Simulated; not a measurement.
## Single-point calculation of Ru2C

System: Ru2C (3 atoms in the cell).
Method: DFT PBE, scalar-relativistic, plane waves, PAW, spin-polarised.

The structure was made by a generator, so it may or may not be a known phase.

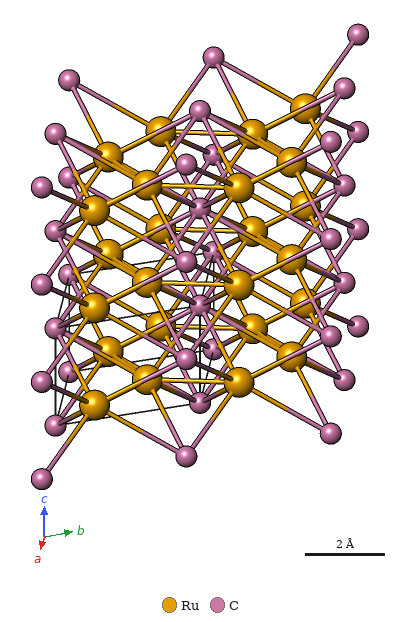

**Figure 1.** The structure as given in the input (ball-and-stick view of the cell of the calculation, repeated 2 × 2 × 3, seen at an oblique angle).

### The input
```yaml
crystal:
  lattice:
    - [4.0709862531, 0.0, 0.0]
    - [-2.0354931265, 3.5255775136, 0.0]
    - [0.0, 0.0, 2.6366106195]
  atoms:
    - { symbol: Ru, position: [0.3333333333, 0.6666666667, 0.5], spin: 1.0 }
    - { symbol: Ru, position: [0.6666666667, 0.3333333333, 0.5], spin: 1.0 }
    - { symbol: C, position: [0.0, 0.0, 0.0] }
basis:
  ecutwfc: 420
kpoints:
  mp_grid: { grid: [6, 6, 6] }
hamiltonian:
  xc: pbe
scf:
  occupations: { method: gaussian, width: 0.1 }
  lower_state_search: "off"
output:
  forces: true
  stress: true
  eigenvalues: true
  populations: true
magnetization:
  spin_polarized: true
```

Launch command:
```bash
dft run input.yaml --threads 1 --pin off --max-ram 2560MiB --backend cpu --events-out ev --progress --plain --runs-dir out
```

### Log
```
Engine: dft, x86_64-unknown-linux-gnu
Pseudopotentials: kind: paw
Pseudopotential: Ru, paw, valence charge 16, recommended cutoff 420 eV (normal), Ru.paw
Pseudopotential: C, paw, valence charge 4, recommended cutoff 420 eV (normal), C.paw
Functional definition: PBE
  parameter kappa = 0.804
  parameter beta = 0.06672455060314922
  exchange = pbe_x(kappa = kappa, mu = beta*pi^2/3)
  correlation = pbe_c(beta = beta)
Crystal: 3 atoms, lattice volume = 37.842 Å³
Basis set: ecut = 420 eV, 717 PW (Γ), exchange–correlation on 60×60×36 points (8 copies of the dense FFT grid, shifted against one another)
Bands: 23, of which v1, the nominal top of the filled ones, is band 18 counted from 1 (17 counted from 0)
Symmetry: 24 space group operations
Space group: P6/mmm (ITA 191), of the structure as read, at distance tolerance 3.4e-5 Å
Magnetic group: BNS 191.233 (UNI 1463), of the structure as read, at distance tolerance 3.4e-5 Å
k-points: 28 of 216
Non-local potential: Ru, projectors of the file, l = 0: 3, l = 1: 2, l = 2: 2, l = 3: 1
Non-local potential: C, projectors of the file, l = 0: 2, l = 1: 2, l = 2: 1
PAW form: soft (Blöchl's): semilocal exchange-correlation on the pseudo side does not see the compensation charge
PAW one-centre angular grid: Ru, 590 points (default); XC on 64 Gauss nodes
PAW one-centre angular grid: C, 110 points (default); XC on 64 Gauss nodes
Initial density: superposition of atomic densities (chi_scale 0.1, normalization cell)
Starting moments: Σ|m| = 2 μB on 2 of 3 sites
Initial wavefunctions: pseudopotential atomic-orbital guess
Functional: x = pbe(κ = 0.804, μ = 0.2195149727645171), c = pbe(β = 0.06672455060314922)
SCF iter   1: F=—  HF=-12003.385746 eV  |F-HF|=—  |Δ(HF+E_count)|=         —  Δρ=9.28e-2 (↑9.28e-2 ↓4.03e-2)  dr2=7.91e0  dr2_m=6.03e-1  M=0.605 μB ∫|m|=0.670 μB  β_m=0.30  ethr=3.10e-3  ⟨swp⟩=4.7  Hψ=4724  notcnv=0
preconditioner: auto → none  [metal: Δε(μ)=0.007 eV  Ē_g=6.120 eV  σ=0.100 eV  W_gap=0.04  n_scr=8 (ndim 8)  ℏωp=27.0 eV  f_vac=0.000  D(μ)=2.70/eV (n_scr^D=32)  sad-step TF]
SCF iter   2: F=—  HF=-12002.441348 eV  |F-HF|=—  |Δ(HF+E_count)|=   9.44e-1  Δρ=5.06e-2 (↑5.06e-2 ↓2.25e-2)  dr2=1.13e0  dr2_m=3.02e-1  M=0.567 μB ∫|m|=0.657 μB  β_m=0.30  ethr=3.10e-3  ⟨swp⟩=2.6  Hψ=2403  notcnv=0  defer=24
SCF iter   3: F=—  HF=-12002.268843 eV  |F-HF|=—  |Δ(HF+E_count)|=   1.73e-1  Δρ=2.62e-2 (↑2.62e-2 ↓2.12e-2)  dr2=1.02e-1  dr2_m=1.58e-1  M=0.549 μB ∫|m|=0.618 μB  β_m=0.30  ethr=3.10e-3  ⟨swp⟩=2.5  Hψ=1924  notcnv=0  defer=24
SCF iter   4: F=—  HF=-12002.281298 eV  |F-HF|=—  |Δ(HF+E_count)|=   1.25e-2  Δρ=1.88e-2 (↑1.54e-2 ↓1.88e-2)  dr2=1.30e-2  dr2_m=9.44e-2  M=0.501 μB ∫|m|=0.552 μB  β_m=0.30  ethr=2.84e-4  ⟨swp⟩=2.6  Hψ=2365  notcnv=0  defer=24
SCF iter   5: F=—  HF=-12002.299229 eV  |F-HF|=—  |Δ(HF+E_count)|=   1.79e-2  Δρ=1.37e-2 (↑1.36e-2 ↓1.37e-2)  dr2=1.22e-4  dr2_m=6.48e-2  M=0.421 μB ∫|m|=0.471 μB  β_m=0.30  ethr=3.62e-5  ⟨swp⟩=2.4  Hψ=2276  notcnv=0  defer=24
SCF iter   6: F=—  HF=-12002.309528 eV  |F-HF|=—  |Δ(HF+E_count)|=   1.03e-2  Δρ=1.14e-2 (↑1.14e-2 ↓1.13e-2)  dr2=9.70e-5  dr2_m=4.46e-2  M=0.358 μB ∫|m|=0.404 μB  β_m=0.30  ethr=3.39e-7  ⟨swp⟩=2.3  Hψ=2260  notcnv=0  defer=24
SCF iter   7: F=—  HF=-12002.316821 eV  |F-HF|=—  |Δ(HF+E_count)|=   7.29e-3  Δρ=9.56e-3 (↑9.20e-3 ↓9.56e-3)  dr2=1.58e-4  dr2_m=3.05e-2  M=0.308 μB ∫|m|=0.348 μB  β_m=0.30  ethr=2.70e-7  ⟨swp⟩=2.1  Hψ=2181  notcnv=0  defer=24
SCF iter   8: F=—  HF=-12002.321942 eV  |F-HF|=—  |Δ(HF+E_count)|=   5.12e-3  Δρ=7.94e-3 (↑7.94e-3 ↓7.82e-3)  dr2=1.58e-5  dr2_m=2.15e-2  M=0.263 μB ∫|m|=0.299 μB  β_m=0.30  ethr=2.70e-7  ⟨swp⟩=2.0  Hψ=1962  notcnv=0  defer=24
Mixer restart at iter 8: flushing history
spin-set hold released at iteration 8 (site moments contracting): the magnetisation degrees of freedom join the quasi-Newton model from the next iteration; the mixer history was flushed
SCF iter   9: F=—  HF=-12002.325675 eV  |F-HF|=—  |Δ(HF+E_count)|=   3.73e-3  Δρ=6.62e-3 (↑6.62e-3 ↓6.60e-3)  dr2=5.84e-6  dr2_m=1.52e-2  M=0.226 μB ∫|m|=0.258 μB  β_m=0.43  ethr=4.40e-8  ⟨swp⟩=2.2  Hψ=2264  notcnv=0  defer=24
SCF iter  10: F=—  HF=-12002.334403 eV  |F-HF|=—  |Δ(HF+E_count)|=   8.73e-3  Δρ=3.22e-3 (↑3.22e-3 ↓2.15e-3)  dr2=1.73e-3  dr2_m=2.38e-3  M=0.096 μB ∫|m|=0.113 μB  β_m=0.50  ethr=1.62e-8  ⟨swp⟩=3.1  Hψ=3308  notcnv=0  defer=24
SCF iter  11: F=—  HF=-12002.336035 eV  |F-HF|=—  |Δ(HF+E_count)|=   1.63e-3  Δρ=1.08e-3 (↑8.50e-4 ↓1.08e-3)  dr2=9.50e-4  dr2_m=2.12e-4  M=0.025 μB ∫|m|=0.033 μB  β_m=0.53  ethr=1.62e-8  ⟨swp⟩=3.1  Hψ=3279  notcnv=0  defer=24
SCF iter  12: F=—  HF=-12002.336086 eV  |F-HF|=—  |Δ(HF+E_count)|=   5.11e-5  Δρ=4.79e-4 (↑4.38e-4 ↓4.79e-4)  dr2=1.03e-5  dr2_m=7.19e-5  M=0.015 μB ∫|m|=0.020 μB  β_m=0.76  ethr=1.62e-8  ⟨swp⟩=3.1  Hψ=2889  notcnv=0  defer=24
SCF iter  13: F=—  HF=-12002.336084 eV  |F-HF|=—  |Δ(HF+E_count)|=   1.32e-6  Δρ=8.60e-5 (↑8.60e-5 ↓6.63e-5)  dr2=7.28e-7  dr2_m=1.83e-6  M=0.002 μB ∫|m|=0.003 μB  β_m=0.72  ethr=1.62e-8  ⟨swp⟩=2.5  Hψ=2721  notcnv=0  defer=24
SCF iter  14: F=—  HF=-12002.336086 eV  |F-HF|=—  |Δ(HF+E_count)|=   2.12e-6  Δρ=1.96e-5 (↑1.96e-5 ↓1.68e-5)  dr2=4.01e-8  dr2_m=1.06e-7  M=0.000 μB ∫|m|=0.001 μB  β_m=0.80  ethr=2.78e-10  ⟨swp⟩=5.0  Hψ=6051  notcnv=0
iter 15 did not close the SCF: its close was put off for a magnetic moment that had not settled (scf_convergence_deferred on its scf_iter line)
SCF iter  15: F=-12002.336087 eV  HF=-12002.336087 eV  |F-HF|=5.25e-9  |Δ(HF+E_count)|=   1.10e-7  Δρ=6.88e-6 (↑6.88e-6 ↓5.25e-6)  dr2=4.75e-9  dr2_m=1.17e-8  M=-0.000 μB ∫|m|=0.000 μB  β_m=0.90  ethr=1.11e-10  ⟨swp⟩=4.7  Hψ=5001  notcnv=0
iter 16 did not close the SCF: its close was put off for a magnetic moment that had not settled (scf_convergence_deferred on its scf_iter line)
SCF iter  16: F=-12002.336087 eV  HF=-12002.336087 eV  |F-HF|=7.09e-11  |Δ(HF+E_count)|=   1.26e-8  Δρ=2.24e-6 (↑1.25e-6 ↓2.24e-6)  dr2=9.01e-10  dr2_m=7.97e-10  M=-0.000 μB ∫|m|=0.000 μB  β_m=0.88  ethr=1.32e-11  ⟨swp⟩=1.5  Hψ=3897  notcnv=0
iter 17 did not close the SCF: its close was put off for a magnetic moment that had not settled (scf_convergence_deferred on its scf_iter line)
SCF iter  17: F=-12002.336087 eV  HF=-12002.336087 eV  |F-HF|=3.09e-11  |Δ(HF+E_count)|=  5.55e-10  Δρ=6.00e-7 (↑6.00e-7 ↓4.69e-7)  dr2=5.20e-11  dr2_m=8.49e-11  M=-0.000 μB ∫|m|=0.000 μB  β_m=0.93  ethr=2.50e-12  ⟨swp⟩=1.4  Hψ=3732  notcnv=0
SCF iter  18: F=-12002.336087 eV  HF=-12002.336087 eV  |F-HF|=3.64e-12  |Δ(HF+E_count)|=  9.46e-11  Δρ=1.00e-7 (↑9.44e-8 ↓1.00e-7)  dr2=1.64e-12  dr2_m=2.55e-12  M=-0.000 μB ∫|m|=0.000 μB  ethr=1.00e-12  ⟨swp⟩=1.0  Hψ=3136  notcnv=0
WARN: the starting moments were not kept: the SCF closed with an absolute magnetisation of 2.3e-6 μB, where they sum to 2 μB in size (2 sites). That is at most 0.1 of that sum. Measured as dr2_m measures the in/out step, that magnetisation stands 1.1e-12 eV from none, at or under the dr2_threshold of 1.0e-7 eV: it is no larger than a step whose dr2_m would equal this threshold. The system may hold no moment; this SCF shows only that its start led to no more than that. To try another start: raise the starting moments (crystal.atoms[].spin, magnetization.per_species, magnetization.initial_magnetization, or on a non-collinear deck that types none of these the spinor_matrix: blocks that start its atoms; where the total moment is fixed, keep their sum and leave initial_magnetization as it is; typed ones take the place of any that the run laid by itself, positive ones on a crystal's lanthanoids without a Hubbard term where scf.initial_density.shell_occupations: [] is typed) or, if the notice of its spin-set hold's release reads "site moments contracting" or "site moments show no strong build", lengthen the hold (scf.mixing.spin_hold: { on: { confirm: 4 } }). Each may lead to a state that holds a moment. A second SCF, from the converged charge density, with the starting moments and any scf.initial_density.shell_occupations laid on it anew, would have followed, and was not run: the deck does not ask for one (magnetization.retry_lost_moments is false, the default). To let it run, set magnetization.retry_lost_moments: true and run the deck again, where that key's refused combinations let it; where memory then withholds it, that run's warning says so.
SCF 1 converged in 18 iterations: F = -12002.336087 eV  dr2 = 1.64e-12
  greatest PAW one-centre occupation: 0.998 electrons in one spin orbital (limit 2), on the Ru atom at site 1 (counted from 0), in its partial waves of l = 0
```

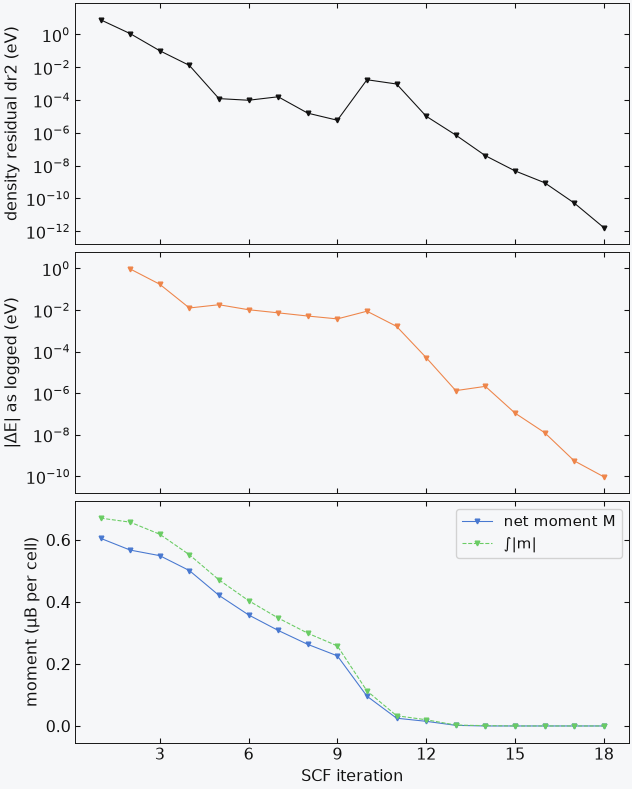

**Figure 2.** Convergence of the self-consistent field: density residual dr2, size of the energy change and magnetic moment against the SCF iteration. The residual comes down, with one marked jump up, by a factor of about 300, at step 10. The net moment goes from 0.6 to 0.0 μB per cell, and ∫|m| falls to zero.

```
SCF converged after 18 iterations
Magnetization: -0.0000 μB (18.0000 up, 18.0000 down)
Absolute magnetization: 0.0000 μB (∫|ρ↑−ρ↓|, with the PAW one-centre terms)
Spin contamination: 0.0000 ħ² per cell (⟨S²⟩ above its minimum at these occupations)
Per-site moments (μB) at R_I (Å): [(4.346997204100939e-7, 0.9695338162457511), (4.346997202966127e-7, 0.9695338162457511), (-1.1277765615920015e-6, 1.08760188054375)]
Free energy (F): -12002.336087 eV
Harris-Foulkes:  -12002.336087 eV  (|F-HF|=3.64e-12)
Internal energy: -12002.320965 eV  (E = F + TS)
E sigma→0 (E₀):  -12002.328526 eV
Entropy (-TS):   -0.015122 eV (-5.041 meV/atom)
Fermi energy:    18.617923 eV
--- Per-component energies (eV) ---
  E_band       = -215.933813
  E_kinetic    = 1109.586372
  E_local      = -3241.345213  (includes V_loc(G=0)·N_el)
  E_nonlocal   = 719.456306
  E_hartree    = 1090.359295
  E_xc         = -425.408219
  E_vxc        = -532.987600  (∫ρ·V_xc dr)
  E_paw        = -7021.372586  (= ΣΔE_a)
  E_vpaw       = -451.361817  (= ΣTr[D̂ρ^β])
  E_aug_tail   = -0.000404  (compensation charges beyond the density's cutoff)
  E_ewald      = -4233.596516
  E_smearing   = -0.015122  (= −TS)
  E_closure    = 0.000000  (closes the sum)
  Σ components = -12002.336087   (vs F -12002.336087, Δ=0.00e0)
--- Forces (eV/Å), atoms counted from 1 ---
  atom   1  Ru    -0.00000000    -0.00000000     0.00000000
  atom   2  Ru     0.00000000     0.00000000     0.00000000
  atom   3  C      0.00000000     0.00000000     0.00000000
  max |Σ_I F_I| component: 1.85e-17 eV/Å
--- Stress (GPa, compression-positive) ---
       -0.170182      -0.000000       0.000000
       -0.000000      -0.170182       0.000000
        0.000000       0.000000      -0.243024
  P = ⅓ Tr σ = -0.1945 GPa (-1.945 kbar)
--- Band table (eV; the first three rows and the last of 56) ---
  k-point 0 ↑: bands = ["-54.6208", "-54.2167", "-25.1447", "-25.1447", "-24.1093", "-23.9460", "-23.9460", "-23.8247", "6.5640", "13.2105", "13.7002", "13.7002", "15.5405", "15.8928", "15.8928", "17.1747", "17.1747", "18.2693", "19.5519", "19.5519", "21.0528", "21.2778", "21.2778"]
  k-point 1 ↑: bands = ["-54.6022", "-54.1996", "-25.1248", "-25.1248", "-24.2857", "-23.9799", "-23.9314", "-23.9314", "7.0759", "13.8685", "13.9879", "13.9879", "15.5410", "15.5410", "16.5399", "16.5399", "16.6759", "18.1553", "18.6928", "18.6928", "20.1984", "21.4820", "21.4820"]
  k-point 2 ↑: bands = ["-54.5649", "-54.1652", "-25.0846", "-25.0846", "-24.6291", "-24.2830", "-23.9022", "-23.9022", "8.4538", "13.6694", "14.2707", "14.2707", "14.7369", "14.7369", "16.4351", "16.4351", "17.3142", "17.3142", "18.4126", "19.5246", "20.5489", "21.4097", "21.4097"]
  k-point 27 ↓: bands = ["-54.3496", "-54.3496", "-25.2120", "-24.6146", "-24.6146", "-24.4784", "-24.4784", "-23.7228", "9.0356", "12.4193", "13.5401", "13.5401", "15.3522", "15.4564", "15.4564", "16.8400", "18.4335", "19.4864", "19.4864", "20.3497", "20.3497", "21.2798", "25.4729"]
--- Löwdin populations: 3 sites ---
  site symbol       q [e]    m [muB]
     0     Ru     15.6031     0.0000
     1     Ru     15.6031     0.0000
     2      C      4.6557    -0.0000
  spilling = 0.003835 (of n_electrons = 36.000000)
```

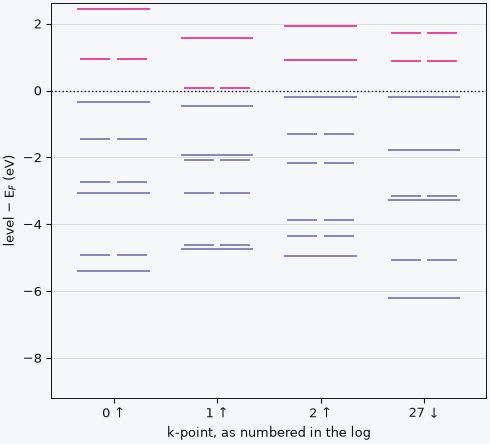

**Figure 3.** Kohn–Sham levels near the Fermi level (dotted) at the few k-points that the log prints; levels within 0.02 eV of each other stand side by side. The system is metallic on the full mesh.

### Results in brief

- outcome: converged
- space group (tolerance 0.01 Å): P6/mmm (191)
- electrons treated: 36
- free energy: −12002.3361 eV
- Fermi energy: 18.618 eV
- gap on the k-point mesh: none (metallic)
- net moment of the cell: 0.00 μB
- integrated absolute moment: 0.00 μB
- pressure: −0.19 GPa
- largest force (length of the vector): under 0.001 eV/Å
- hardware: 1 thread of AMD EPYC (Zen 5), 192 GiB of memory available, shared host
- wall time: 3 s
- peak memory: 0.35 GiB

### Notes

Warnings of the run: some starting moments were not kept.
